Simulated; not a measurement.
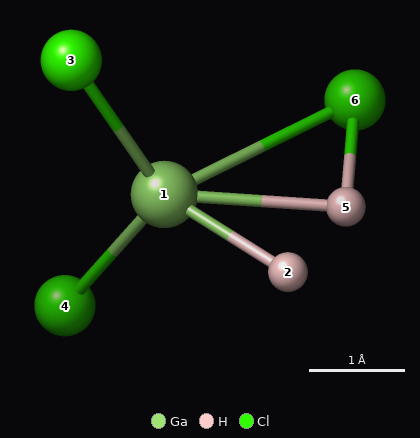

Figure 1. The structure as given in the input (ball-and-stick view, seen at a tilt; atoms are numbered from 1 in the order of the input). Sticks mark near contacts.

## Molecular dynamics of GaH$_{2}$Cl$_{3}$ (part 1 of 5)

- system: GaH$_{2}$Cl$_{3}$
- method: RKS PBE-D4/def2-SVP

It belongs to a series of runs on one base structure; here: dynamics from the highest image of the converged band. Figures and captions count atoms from 1; the log counts them from 0 in places.

Input file:
```yaml
crystal:
  periodic: [false, false, false]
  atoms:
    - { symbol: Ga, position_ang: [-0.323606, 0.335625, -0.266097] }
    - { symbol: H, position_ang: [1.355527, 0.064409, -0.360366] }
    - { symbol: Cl, position_ang: [-1.428916, -0.468865, -1.920109] }
    - { symbol: Cl, position_ang: [-0.855267, 2.170691, 0.710871] }
    - { symbol: H, position_ang: [1.126386, -0.692292, 0.448786] }
    - { symbol: Cl, position_ang: [0.125875, -1.409668, 1.386916] }
basis:
  gaussian: { orbitals: def2-SVP }
hamiltonian:
  xc: pbe
  dispersion: d4
md:
  timestep: 0.5
  n_steps: 200
  ensemble: nve
  temperature: 100.0
  initial_velocities: maxwell_boltzmann
  seed: 11037
```

Run on 2 threads of Arm Neoverse V1, 24 GiB of memory available, shared host.

Launch command:
```bash
dft run input.yaml --threads 2 --pin off --max-ram 3072MiB --backend cpu --events-out ev --progress --plain --runs-dir out
```

Log:
```
Engine: dft, aarch64-unknown-linux-gnu
Functional definition: PBE
  parameter kappa = 0.804
  parameter beta = 0.06672455060314922
  exchange = pbe_x(kappa = kappa, mu = beta*pi^2/3)
  correlation = pbe_c(beta = beta)
1056 factors; their error is unknown
mean field evaluation 1: about -89937.6309 eV, gradient 3.4e1 eV
mean field evaluation 2: about -89934.9079 eV, gradient 5.4e1 eV
mean field evaluation 4: about -89939.2595 eV, gradient 1.6e0 eV
mean field evaluation 8: about -89939.2704 eV, gradient 2.3e-2 eV
mean field evaluation 16: about -89939.2104 eV, gradient 4.4e-5 eV
mean field -89939.21043622 eV, -3305.2050205448 hartree, gradient 4.4e-5 eV, S^2 0.000000; 0 other end points of the search recorded, 0 dependent functions left out
the calculation of the forces begins
reference -89939.21047137 eV, -3305.2050218363 hartree; 42, 42 occupied and 54, 54 virtual orbitals, 1056 factors
md step     0: t =     0.00 fs  T =   100.0 K  F+E_penalty+E_count = -89939.40433685 eV  E_kin = 0.051704 eV  conserved = -89939.35263285 eV  (24 SCF iters)
these checks for a lower state are left out or cut short: starts, cluster_reference, orbital_swaps, neighbouring_geometries, increment
1056 factors; their error is unknown
mean field -89939.21015429 eV, -3305.2050101840 hartree, gradient 2.0e-5 eV, S^2 0.000000; 0 other end points of the search recorded, 0 dependent functions left out
the calculation of the forces begins
reference -89939.21018942 eV, -3305.2050114750 hartree; 42, 42 occupied and 54, 54 virtual orbitals, 1056 factors
md step     1: t =     0.50 fs  T =    99.5 K  F+E_penalty+E_count = -89939.40406873 eV  E_kin = 0.051437 eV  conserved = -89939.35263195 eV  (29 SCF iters)
[... from here on the SCF iterations and repeated set-up lines of each step are left out, up to the last step ...]
md step     2: t =     1.00 fs  T =    98.0 K  F+E_penalty+E_count = -89939.40330579 eV  E_kin = 0.050676 eV  conserved = -89939.35262984 eV  (28 SCF iters)
md step     3: t =     1.50 fs  T =    95.7 K  F+E_penalty+E_count = -89939.40208714 eV  E_kin = 0.049461 eV  conserved = -89939.35262583 eV  (29 SCF iters)
md step     4: t =     2.00 fs  T =    92.6 K  F+E_penalty+E_count = -89939.40047573 eV  E_kin = 0.047855 eV  conserved = -89939.35262073 eV  (29 SCF iters)
md step     5: t =     2.50 fs  T =    88.8 K  F+E_penalty+E_count = -89939.39855248 eV  E_kin = 0.045938 eV  conserved = -89939.35261478 eV  (29 SCF iters)
md step     6: t =     3.00 fs  T =    84.7 K  F+E_penalty+E_count = -89939.39641186 eV  E_kin = 0.043804 eV  conserved = -89939.35260835 eV  (28 SCF iters)
md step     7: t =     3.50 fs  T =    80.4 K  F+E_penalty+E_count = -89939.39415616 eV  E_kin = 0.041554 eV  conserved = -89939.35260182 eV  (29 SCF iters)
md step     8: t =     4.00 fs  T =    76.0 K  F+E_penalty+E_count = -89939.39188941 eV  E_kin = 0.039294 eV  conserved = -89939.35259556 eV  (29 SCF iters)
md step     9: t =     4.50 fs  T =    71.8 K  F+E_penalty+E_count = -89939.38971169 eV  E_kin = 0.037122 eV  conserved = -89939.35259005 eV  (21 SCF iters)
md step    10: t =     5.00 fs  T =    67.9 K  F+E_penalty+E_count = -89939.38771316 eV  E_kin = 0.035128 eV  conserved = -89939.35258526 eV  (21 SCF iters)
md step    11: t =     5.50 fs  T =    64.6 K  F+E_penalty+E_count = -89939.38597063 eV  E_kin = 0.033389 eV  conserved = -89939.35258153 eV  (21 SCF iters)
md step    12: t =     6.00 fs  T =    61.8 K  F+E_penalty+E_count = -89939.38454364 eV  E_kin = 0.031965 eV  conserved = -89939.35257900 eV  (22 SCF iters)
md step    13: t =     6.50 fs  T =    59.8 K  F+E_penalty+E_count = -89939.38347274 eV  E_kin = 0.030895 eV  conserved = -89939.35257770 eV  (21 SCF iters)
md step    14: t =     7.00 fs  T =    58.4 K  F+E_penalty+E_count = -89939.38277902 eV  E_kin = 0.030201 eV  conserved = -89939.35257784 eV  (21 SCF iters)
md step    15: t =     7.50 fs  T =    57.8 K  F+E_penalty+E_count = -89939.38246367 eV  E_kin = 0.029885 eV  conserved = -89939.35257881 eV  (22 SCF iters)
md step    16: t =     8.00 fs  T =    57.9 K  F+E_penalty+E_count = -89939.38251111 eV  E_kin = 0.029930 eV  conserved = -89939.35258070 eV  (21 SCF iters)
md step    17: t =     8.50 fs  T =    58.6 K  F+E_penalty+E_count = -89939.38289044 eV  E_kin = 0.030307 eV  conserved = -89939.35258333 eV  (21 SCF iters)
md step    18: t =     9.00 fs  T =    59.9 K  F+E_penalty+E_count = -89939.38355869 eV  E_kin = 0.030972 eV  conserved = -89939.35258648 eV  (22 SCF iters)
md step    19: t =     9.50 fs  T =    61.6 K  F+E_penalty+E_count = -89939.38446427 eV  E_kin = 0.031874 eV  conserved = -89939.35258991 eV  (27 SCF iters)
md step    20: t =    10.00 fs  T =    63.7 K  F+E_penalty+E_count = -89939.38555057 eV  E_kin = 0.032957 eV  conserved = -89939.35259343 eV  (21 SCF iters)
md step    21: t =    10.50 fs  T =    66.1 K  F+E_penalty+E_count = -89939.38675943 eV  E_kin = 0.034163 eV  conserved = -89939.35259682 eV  (21 SCF iters)
md step    22: t =    11.00 fs  T =    68.5 K  F+E_penalty+E_count = -89939.38803442 eV  E_kin = 0.035435 eV  conserved = -89939.35259983 eV  (28 SCF iters)
md step    23: t =    11.50 fs  T =    71.0 K  F+E_penalty+E_count = -89939.38932407 eV  E_kin = 0.036722 eV  conserved = -89939.35260246 eV  (28 SCF iters)
md step    24: t =    12.00 fs  T =    73.5 K  F+E_penalty+E_count = -89939.39058353 eV  E_kin = 0.037979 eV  conserved = -89939.35260415 eV  (28 SCF iters)
md step    25: t =    12.50 fs  T =    75.8 K  F+E_penalty+E_count = -89939.39177821 eV  E_kin = 0.039173 eV  conserved = -89939.35260554 eV  (28 SCF iters)
md step    26: t =    13.00 fs  T =    77.9 K  F+E_penalty+E_count = -89939.39288287 eV  E_kin = 0.040277 eV  conserved = -89939.35260626 eV  (28 SCF iters)
md step    27: t =    13.50 fs  T =    79.8 K  F+E_penalty+E_count = -89939.39388361 eV  E_kin = 0.041277 eV  conserved = -89939.35260625 eV  (28 SCF iters)
md step    28: t =    14.00 fs  T =    81.6 K  F+E_penalty+E_count = -89939.39477761 eV  E_kin = 0.042172 eV  conserved = -89939.35260560 eV  (28 SCF iters)
md step    29: t =    14.50 fs  T =    83.1 K  F+E_penalty+E_count = -89939.39557240 eV  E_kin = 0.042968 eV  conserved = -89939.35260445 eV  (28 SCF iters)
md step    30: t =    15.00 fs  T =    84.5 K  F+E_penalty+E_count = -89939.39628443 eV  E_kin = 0.043682 eV  conserved = -89939.35260286 eV  (29 SCF iters)
md step    31: t =    15.50 fs  T =    85.8 K  F+E_penalty+E_count = -89939.39693729 eV  E_kin = 0.044336 eV  conserved = -89939.35260091 eV  (28 SCF iters)
md step    32: t =    16.00 fs  T =    87.0 K  F+E_penalty+E_count = -89939.39755955 eV  E_kin = 0.044961 eV  conserved = -89939.35259884 eV  (28 SCF iters)
md step    33: t =    16.50 fs  T =    88.2 K  F+E_penalty+E_count = -89939.39818163 eV  E_kin = 0.045585 eV  conserved = -89939.35259677 eV  (28 SCF iters)
md step    34: t =    17.00 fs  T =    89.4 K  F+E_penalty+E_count = -89939.39883318 eV  E_kin = 0.046238 eV  conserved = -89939.35259508 eV  (29 SCF iters)
md step    35: t =    17.50 fs  T =    90.8 K  F+E_penalty+E_count = -89939.39953928 eV  E_kin = 0.046945 eV  conserved = -89939.35259401 eV  (28 SCF iters)
md step    36: t =    18.00 fs  T =    92.3 K  F+E_penalty+E_count = -89939.40031716 eV  E_kin = 0.047724 eV  conserved = -89939.35259362 eV  (27 SCF iters)
md step    37: t =    18.50 fs  T =    94.0 K  F+E_penalty+E_count = -89939.40117353 eV  E_kin = 0.048579 eV  conserved = -89939.35259447 eV  (27 SCF iters)
md step    38: t =    19.00 fs  T =    95.7 K  F+E_penalty+E_count = -89939.40210071 eV  E_kin = 0.049504 eV  conserved = -89939.35259647 eV  (27 SCF iters)
md step    39: t =    19.50 fs  T =    97.6 K  F+E_penalty+E_count = -89939.40307479 eV  E_kin = 0.050476 eV  conserved = -89939.35259921 eV  (26 SCF iters)
md step    40: t =    20.00 fs  T =    99.5 K  F+E_penalty+E_count = -89939.40405620 eV  E_kin = 0.051453 eV  conserved = -89939.35260326 eV  (27 SCF iters)
md step    41: t =    20.50 fs  T =   101.3 K  F+E_penalty+E_count = -89939.40498872 eV  E_kin = 0.052380 eV  conserved = -89939.35260831 eV  (28 SCF iters)
md step    42: t =    21.00 fs  T =   102.9 K  F+E_penalty+E_count = -89939.40580379 eV  E_kin = 0.053190 eV  conserved = -89939.35261393 eV  (27 SCF iters)
md step    43: t =    21.50 fs  T =   104.1 K  F+E_penalty+E_count = -89939.40642672 eV  E_kin = 0.053807 eV  conserved = -89939.35261956 eV  (27 SCF iters)
md step    44: t =    22.00 fs  T =   104.8 K  F+E_penalty+E_count = -89939.40678623 eV  E_kin = 0.054162 eV  conserved = -89939.35262435 eV  (27 SCF iters)
md step    45: t =    22.50 fs  T =   104.8 K  F+E_penalty+E_count = -89939.40682702 eV  E_kin = 0.054200 eV  conserved = -89939.35262706 eV  (27 SCF iters)
md step    46: t =    23.00 fs  T =   104.2 K  F+E_penalty+E_count = -89939.40652558 eV  E_kin = 0.053898 eV  conserved = -89939.35262721 eV  (27 SCF iters)
md step    47: t =    23.50 fs  T =   103.0 K  F+E_penalty+E_count = -89939.40590317 eV  E_kin = 0.053279 eV  conserved = -89939.35262374 eV  (28 SCF iters)
md step    48: t =    24.00 fs  T =   101.4 K  F+E_penalty+E_count = -89939.40503805 eV  E_kin = 0.052422 eV  conserved = -89939.35261641 eV  (27 SCF iters)
md step    49: t =    24.50 fs  T =    99.5 K  F+E_penalty+E_count = -89939.40406835 eV  E_kin = 0.051463 eV  conserved = -89939.35260543 eV  (27 SCF iters)
md step    50: t =    25.00 fs  T =    97.9 K  F+E_penalty+E_count = -89939.40318344 eV  E_kin = 0.050593 eV  conserved = -89939.35259091 eV  (27 SCF iters)
md step    51: t =    25.50 fs  T =    96.8 K  F+E_penalty+E_count = -89939.40260764 eV  E_kin = 0.050030 eV  conserved = -89939.35257746 eV  (27 SCF iters)
md step    52: t =    26.00 fs  T =    96.7 K  F+E_penalty+E_count = -89939.40255973 eV  E_kin = 0.049993 eV  conserved = -89939.35256655 eV  (27 SCF iters)
md step    53: t =    26.50 fs  T =    98.0 K  F+E_penalty+E_count = -89939.40321768 eV  E_kin = 0.050657 eV  conserved = -89939.35256027 eV  (27 SCF iters)
md step    54: t =    27.00 fs  T =   100.8 K  F+E_penalty+E_count = -89939.40468132 eV  E_kin = 0.052121 eV  conserved = -89939.35256047 eV  (27 SCF iters)
md step    55: t =    27.50 fs  T =   105.2 K  F+E_penalty+E_count = -89939.40694709 eV  E_kin = 0.054380 eV  conserved = -89939.35256750 eV  (28 SCF iters)
md step    56: t =    28.00 fs  T =   110.9 K  F+E_penalty+E_count = -89939.40990399 eV  E_kin = 0.057324 eV  conserved = -89939.35257999 eV  (28 SCF iters)
md step    57: t =    28.50 fs  T =   117.5 K  F+E_penalty+E_count = -89939.41335314 eV  E_kin = 0.060757 eV  conserved = -89939.35259576 eV  (28 SCF iters)
md step    58: t =    29.00 fs  T =   124.6 K  F+E_penalty+E_count = -89939.41704511 eV  E_kin = 0.064433 eV  conserved = -89939.35261170 eV  (28 SCF iters)
md step    59: t =    29.50 fs  T =   131.7 K  F+E_penalty+E_count = -89939.42072807 eV  E_kin = 0.068103 eV  conserved = -89939.35262485 eV  (25 SCF iters)
md step    60: t =    30.00 fs  T =   138.4 K  F+E_penalty+E_count = -89939.42419405 eV  E_kin = 0.071561 eV  conserved = -89939.35263303 eV  (27 SCF iters)
md step    61: t =    30.50 fs  T =   144.4 K  F+E_penalty+E_count = -89939.42731348 eV  E_kin = 0.074678 eV  conserved = -89939.35263517 eV  (27 SCF iters)
md step    62: t =    31.00 fs  T =   149.7 K  F+E_penalty+E_count = -89939.43005249 eV  E_kin = 0.077421 eV  conserved = -89939.35263138 eV  (27 SCF iters)
md step    63: t =    31.50 fs  T =   154.4 K  F+E_penalty+E_count = -89939.43247108 eV  E_kin = 0.079848 eV  conserved = -89939.35262279 eV  (27 SCF iters)
md step    64: t =    32.00 fs  T =   158.8 K  F+E_penalty+E_count = -89939.43470534 eV  E_kin = 0.082094 eV  conserved = -89939.35261116 eV  (27 SCF iters)
md step    65: t =    32.50 fs  T =   163.1 K  F+E_penalty+E_count = -89939.43693869 eV  E_kin = 0.084340 eV  conserved = -89939.35259886 eV  (28 SCF iters)
md step    66: t =    33.00 fs  T =   167.8 K  F+E_penalty+E_count = -89939.43936667 eV  E_kin = 0.086779 eV  conserved = -89939.35258789 eV  (27 SCF iters)
md step    67: t =    33.50 fs  T =   173.3 K  F+E_penalty+E_count = -89939.44216266 eV  E_kin = 0.089582 eV  conserved = -89939.35258023 eV  (27 SCF iters)
md step    68: t =    34.00 fs  T =   179.6 K  F+E_penalty+E_count = -89939.44544816 eV  E_kin = 0.092870 eV  conserved = -89939.35257859 eV  (24 SCF iters)
md step    69: t =    34.50 fs  T =   187.0 K  F+E_penalty+E_count = -89939.44926470 eV  E_kin = 0.096684 eV  conserved = -89939.35258117 eV  (24 SCF iters)
md step    70: t =    35.00 fs  T =   195.3 K  F+E_penalty+E_count = -89939.45356968 eV  E_kin = 0.100980 eV  conserved = -89939.35258933 eV  (24 SCF iters)
md step    71: t =    35.50 fs  T =   204.3 K  F+E_penalty+E_count = -89939.45823263 eV  E_kin = 0.105631 eV  conserved = -89939.35260201 eV  (24 SCF iters)
md step    72: t =    36.00 fs  T =   213.6 K  F+E_penalty+E_count = -89939.46305431 eV  E_kin = 0.110437 eV  conserved = -89939.35261711 eV  (24 SCF iters)
md step    73: t =    36.50 fs  T =   222.7 K  F+E_penalty+E_count = -89939.46780080 eV  E_kin = 0.115169 eV  conserved = -89939.35263157 eV  (25 SCF iters)
md step    74: t =    37.00 fs  T =   231.3 K  F+E_penalty+E_count = -89939.47225195 eV  E_kin = 0.119610 eV  conserved = -89939.35264205 eV  (24 SCF iters)
md step    75: t =    37.50 fs  T =   239.1 K  F+E_penalty+E_count = -89939.47625560 eV  E_kin = 0.123611 eV  conserved = -89939.35264504 eV  (24 SCF iters)
md step    76: t =    38.00 fs  T =   245.9 K  F+E_penalty+E_count = -89939.47977777 eV  E_kin = 0.127139 eV  conserved = -89939.35263889 eV  (24 SCF iters)
md step    77: t =    38.50 fs  T =   252.0 K  F+E_penalty+E_count = -89939.48292886 eV  E_kin = 0.130305 eV  conserved = -89939.35262383 eV  (24 SCF iters)
md step    78: t =    39.00 fs  T =   257.9 K  F+E_penalty+E_count = -89939.48595392 eV  E_kin = 0.133351 eV  conserved = -89939.35260335 eV  (24 SCF iters)
md step    79: t =    39.50 fs  T =   264.2 K  F+E_penalty+E_count = -89939.48917698 eV  E_kin = 0.136593 eV  conserved = -89939.35258360 eV  (25 SCF iters)
md step    80: t =    40.00 fs  T =   271.4 K  F+E_penalty+E_count = -89939.49290775 eV  E_kin = 0.140337 eV  conserved = -89939.35257107 eV  (24 SCF iters)
md step    81: t =    40.50 fs  T =   280.0 K  F+E_penalty+E_count = -89939.49733720 eV  E_kin = 0.144767 eV  conserved = -89939.35256983 eV  (24 SCF iters)
md step    82: t =    41.00 fs  T =   289.9 K  F+E_penalty+E_count = -89939.50246321 eV  E_kin = 0.149879 eV  conserved = -89939.35258412 eV  (24 SCF iters)
md step    83: t =    41.50 fs  T =   300.7 K  F+E_penalty+E_count = -89939.50806086 eV  E_kin = 0.155451 eV  conserved = -89939.35260939 eV  (24 SCF iters)
md step    84: t =    42.00 fs  T =   311.6 K  F+E_penalty+E_count = -89939.51373719 eV  E_kin = 0.161098 eV  conserved = -89939.35263906 eV  (26 SCF iters)
md step    85: t =    42.50 fs  T =   321.8 K  F+E_penalty+E_count = -89939.51903502 eV  E_kin = 0.166370 eV  conserved = -89939.35266457 eV  (26 SCF iters)
md step    86: t =    43.00 fs  T =   330.5 K  F+E_penalty+E_count = -89939.52356189 eV  E_kin = 0.170883 eV  conserved = -89939.35267903 eV  (25 SCF iters)
md step    87: t =    43.50 fs  T =   337.3 K  F+E_penalty+E_count = -89939.52709854 eV  E_kin = 0.174420 eV  conserved = -89939.35267889 eV  (25 SCF iters, 3 dispersion substeps)
md step    88: t =    44.00 fs  T =   342.3 K  F+E_penalty+E_count = -89939.52965683 eV  E_kin = 0.176993 eV  conserved = -89939.35266411 eV  (25 SCF iters, 3 dispersion substeps)
md step    89: t =    44.50 fs  T =   345.9 K  F+E_penalty+E_count = -89939.53147687 eV  E_kin = 0.178838 eV  conserved = -89939.35263866 eV  (25 SCF iters, 3 dispersion substeps)
md step    90: t =    45.00 fs  T =   348.8 K  F+E_penalty+E_count = -89939.53296726 eV  E_kin = 0.180359 eV  conserved = -89939.35260840 eV  (25 SCF iters, 3 dispersion substeps)
md step    91: t =    45.50 fs  T =   352.1 K  F+E_penalty+E_count = -89939.53461112 eV  E_kin = 0.182031 eV  conserved = -89939.35258026 eV  (24 SCF iters, 3 dispersion substeps)
md step    92: t =    46.00 fs  T =   356.5 K  F+E_penalty+E_count = -89939.53685938 eV  E_kin = 0.184299 eV  conserved = -89939.35256022 eV  (24 SCF iters, 3 dispersion substeps)
md step    93: t =    46.50 fs  T =   362.6 K  F+E_penalty+E_count = -89939.54003506 eV  E_kin = 0.187483 eV  conserved = -89939.35255217 eV  (24 SCF iters, 3 dispersion substeps)
md step    94: t =    47.00 fs  T =   370.8 K  F+E_penalty+E_count = -89939.54426665 eV  E_kin = 0.191708 eV  conserved = -89939.35255817 eV  (25 SCF iters, 3 dispersion substeps)
md step    95: t =    47.50 fs  T =   380.8 K  F+E_penalty+E_count = -89939.54945903 eV  E_kin = 0.196882 eV  conserved = -89939.35257709 eV  (24 SCF iters, 3 dispersion substeps)
md step    96: t =    48.00 fs  T =   392.1 K  F+E_penalty+E_count = -89939.55531080 eV  E_kin = 0.202706 eV  conserved = -89939.35260519 eV  (24 SCF iters, 3 dispersion substeps)
md step    97: t =    48.50 fs  T =   403.7 K  F+E_penalty+E_count = -89939.56137541 eV  E_kin = 0.208739 eV  conserved = -89939.35263634 eV  (24 SCF iters, 3 dispersion substeps)
md step    98: t =    49.00 fs  T =   414.9 K  F+E_penalty+E_count = -89939.56715868 eV  E_kin = 0.214495 eV  conserved = -89939.35266321 eV  (25 SCF iters, 3 dispersion substeps)
md step    99: t =    49.50 fs  T =   424.6 K  F+E_penalty+E_count = -89939.57223547 eV  E_kin = 0.219557 eV  conserved = -89939.35267875 eV  (25 SCF iters, 3 dispersion substeps)
md step   100: t =    50.00 fs  T =   432.6 K  F+E_penalty+E_count = -89939.57635972 eV  E_kin = 0.223681 eV  conserved = -89939.35267831 eV  (25 SCF iters, 3 dispersion substeps)
md step   101: t =    50.50 fs  T =   438.8 K  F+E_penalty+E_count = -89939.57953629 eV  E_kin = 0.226875 eV  conserved = -89939.35266124 eV  (25 SCF iters, 3 dispersion substeps)
md step   102: t =    51.00 fs  T =   443.7 K  F+E_penalty+E_count = -89939.58202724 eV  E_kin = 0.229395 eV  conserved = -89939.35263223 eV  (25 SCF iters, 3 dispersion substeps)
md step   103: t =    51.50 fs  T =   448.1 K  F+E_penalty+E_count = -89939.58427857 eV  E_kin = 0.231678 eV  conserved = -89939.35260022 eV  (25 SCF iters, 3 dispersion substeps)
md step   104: t =    52.00 fs  T =   453.0 K  F+E_penalty+E_count = -89939.58678223 eV  E_kin = 0.234207 eV  conserved = -89939.35257517 eV  (25 SCF iters, 3 dispersion substeps)
md step   105: t =    52.50 fs  T =   459.1 K  F+E_penalty+E_count = -89939.58991828 eV  E_kin = 0.237352 eV  conserved = -89939.35256591 eV  (24 SCF iters, 3 dispersion substeps)
md step   106: t =    53.00 fs  T =   466.6 K  F+E_penalty+E_count = -89939.59382937 eV  E_kin = 0.241255 eV  conserved = -89939.35257461 eV  (24 SCF iters, 3 dispersion substeps)
md step   107: t =    53.50 fs  T =   475.4 K  F+E_penalty+E_count = -89939.59838345 eV  E_kin = 0.245786 eV  conserved = -89939.35259736 eV  (24 SCF iters, 3 dispersion substeps)
md step   108: t =    54.00 fs  T =   484.7 K  F+E_penalty+E_count = -89939.60323300 eV  E_kin = 0.250608 eV  conserved = -89939.35262541 eV  (24 SCF iters, 3 dispersion substeps)
md step   109: t =    54.50 fs  T =   493.8 K  F+E_penalty+E_count = -89939.60794748 eV  E_kin = 0.255298 eV  conserved = -89939.35264919 eV  (24 SCF iters, 3 dispersion substeps)
md step   110: t =    55.00 fs  T =   501.9 K  F+E_penalty+E_count = -89939.61216357 eV  E_kin = 0.259502 eV  conserved = -89939.35266121 eV  (25 SCF iters, 3 dispersion substeps)
md step   111: t =    55.50 fs  T =   508.7 K  F+E_penalty+E_count = -89939.61570060 eV  E_kin = 0.263042 eV  conserved = -89939.35265856 eV  (26 SCF iters, 3 dispersion substeps)
md step   112: t =    56.00 fs  T =   514.4 K  F+E_penalty+E_count = -89939.61860667 eV  E_kin = 0.265964 eV  conserved = -89939.35264308 eV  (26 SCF iters, 3 dispersion substeps)
```

Cost: the PBE-D4/def2-SVP dynamics run behind this (6 atoms in its input) needed 5.7 min (wall time) on 2 threads of Arm Neoverse V1. The machine was shared, so the time is rough. The program was a development build.
